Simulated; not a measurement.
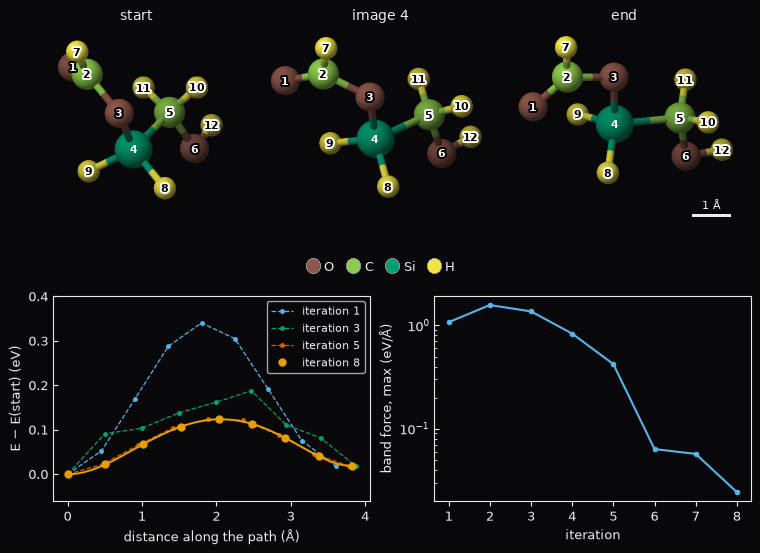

A nudged-elastic-band calculation for C2H6O3Si. Images are numbered from 0 (start) to 8 (end). The plot follows the band through its iterations. A ball-and-stick model, seen from a free direction.

Method: RKS B3LYP/STO-3G. Run with 7 movable images; climbing image; force threshold 0.05 eV/Å; iteration limit 10; starting path by image-dependent pair potential.

**Judge this run.**

The run is converged, with reservations. The band converged in 8 iterations. The largest component of the band force went from 1.1 to 0.024 eV/Å. The climbing image converged on the top of the path. Its curvatures weren't checked. The iteration limit was low. The first iteration put the highest image at 0.341 eV. The highest point, image 4, lies 0.124 eV above the start and 0.105 eV above the end; the end is at +0.019 eV relative to the start.

Limits of the set-up: STO-3G is a minimal basis, so the numbers are rough.

The run took 2.2 min on 1 thread of Intel(R) Xeon(R) Platinum 8488C (Sapphire Rapids), with other jobs on the host, peak memory 0.13 GiB.
